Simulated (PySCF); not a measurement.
C2H8SSi: core-level calculation

The run: core-level calculation of C2H8SSi. Method and program: delta-SCF UKS PBE0, pcX-2 on the ionised atom, pcseg-1 elsewhere, spin-free X2C (PySCF 2.14.0).

Figures and captions count atoms from 1; the log counts them from 0 in places.

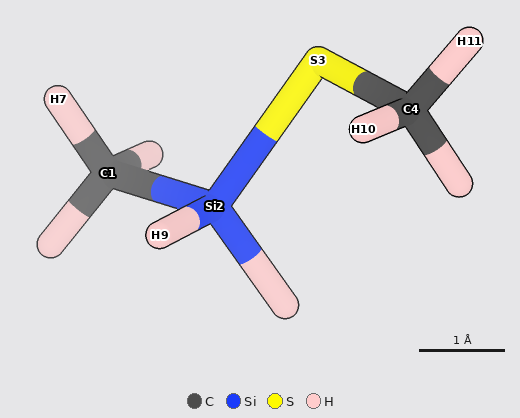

**Figure 1.** The structure (stick view, seen at a tilt; atoms are numbered from 1 in the order of the input).

### The input
```
{"job": {"kind": "xps", "xc": "PBE0"}, "charge": 0, "multiplicity": 1}
C     -2.170328     0.192049    -0.112414
Si    -0.400779    -0.407467    -0.233715
S      0.845990     1.083221     0.673125
C      2.470896     0.281467     0.486023
H     -2.860218    -0.553890    -0.536145
H     -2.301406     1.135556    -0.663133
H     -2.448395     0.361640     0.938807
H     -0.000094    -0.621152    -1.661607
H     -0.221486    -1.716975     0.472129
H      2.511792    -0.673553     1.029297
H      3.215308     0.964079     0.918342
H      2.718979     0.116339    -0.572458
```

The first line tells a small driver script what to run in PySCF; the rest is the geometry in Å.

Hardware: 1 CPU thread, shared host.

Launched with:
```bash
OMP_NUM_THREADS=1 python <driver script> task.json out
```

### What the program printed
```
ground state, core basis on atom 0 (C), 135 functions
  cycle   1  E = -769.86972828  |g| = 3.34e-01
  cycle   2  E = -769.86530742  |g| = 3.59e-01
  cycle   3  E = -769.90109108  |g| = 2.28e-02
  cycle   4  E = -769.90121991  |g| = 1.00e-02
  cycle   5  E = -769.90124555  |g| = 3.14e-03
  cycle   6  E = -769.90124816  |g| = 5.64e-04
  cycle   7  E = -769.90124829  |g| = 1.76e-04
  E(ground) = -769.90126007 Eh
hole in C 1s of atom 0
  cycle   1  E = -758.68594371  |g| = 1.51e+00
  cycle   2  E = -758.37737356  |g| = 1.55e+00
  cycle   3  E = -759.22235749  |g| = 2.37e-01
[... 6 cycles left out ...]
  E(ion) = -759.24672337 Eh   <S^2> = 0.7626   hole on atom = 1.000   binding energy = 289.925 eV
ground state, core basis on atom 1 (Si), 146 functions
[... 5 cycles left out ...]
  E(ground) = -769.96900616 Eh
hole in Si 1s of atom 1
[... 9 cycles left out ...]
  E(ion) = -702.18717711 Eh   <S^2> = 0.7520   hole on atom = 1.000   binding energy = 1844.438 eV
hole in Si 2p of atom 1
[... 8 cycles left out ...]
  E(ion) = -766.04840076 Eh   <S^2> = 0.7536   hole on atom = 1.002   binding energy = 106.685 eV
  2p3/2 = 106.446 eV   2p1/2 = 107.063 eV
ground state, core basis on atom 2 (S), 146 functions
[... 6 cycles left out ...]
  E(ground) = -770.03822400 Eh
hole in S 1s of atom 2
[... 8 cycles left out ...]
  E(ion) = -679.12836103 Eh   <S^2> = 0.7516   hole on atom = 1.000   binding energy = 2473.783 eV
hole in S 2p of atom 2
[... 8 cycles left out ...]
  E(ion) = -763.84399926 Eh   <S^2> = 0.7521   hole on atom = 1.001   binding energy = 168.553 eV
  2p3/2 = 168.252 eV   2p1/2 = 169.478 eV
ground state, core basis on atom 3 (C), 135 functions
[... 4 cycles left out ...]
  cycle   5  E = -769.90169329  |g| = 1.67e-04
  E(ground) = -769.90182319 Eh
hole in C 1s of atom 3
  cycle   1  E = -758.64936390  |g| = 1.51e+00
  cycle   2  E = -758.10904276  |g| = 1.72e+00
  cycle   3  E = -759.16999474  |g| = 3.00e-01
  cycle   4  E = -759.20727797  |g| = 9.65e-02
  cycle   5  E = -759.21243138  |g| = 2.42e-02
  cycle   6  E = -759.21273648  |g| = 6.04e-03
  cycle   7  E = -759.21276302  |g| = 2.10e-03
  cycle   8  E = -759.21276897  |g| = 8.87e-04
  cycle   9  E = -759.21276966  |g| = 3.08e-04
  E(ion) = -759.21291020 Eh   <S^2> = 0.7662   hole on atom = 1.000   binding energy = 290.860 eV
```

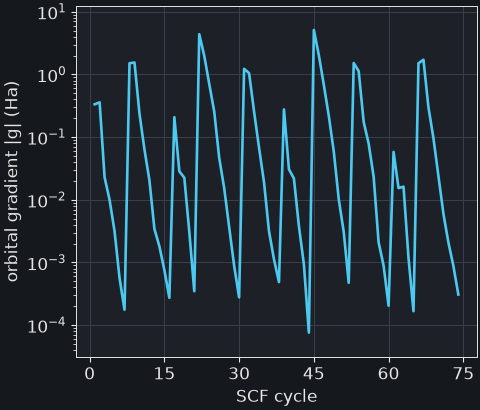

**Figure 2.** Convergence of the self-consistent field: orbital gradient |g| against the SCF cycle. All cycles printed in the log are drawn one after another.

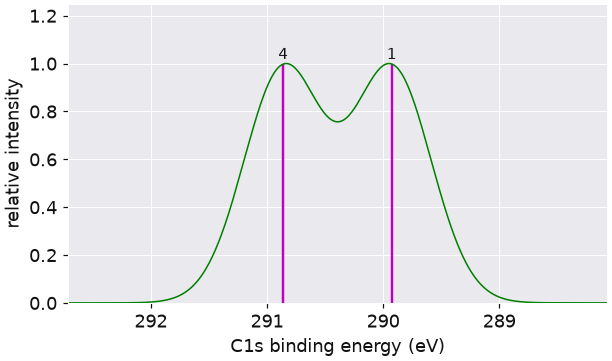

**Figure 3.** C1s binding energies by ΔSCF of the atoms computed, labelled by atom number, with a Gaussian envelope of 0.8 eV full width. They run from 289.92 eV (atom 1) to 290.86 eV (atom 4).

### Results in brief

| quantity | value |
| --- | --- |
| outcome | converged |
| wall time | 59 s |
| peak memory | 0.6 GiB |

Hardware: one thread of Arm Neoverse N1. The machine was shared with other jobs.
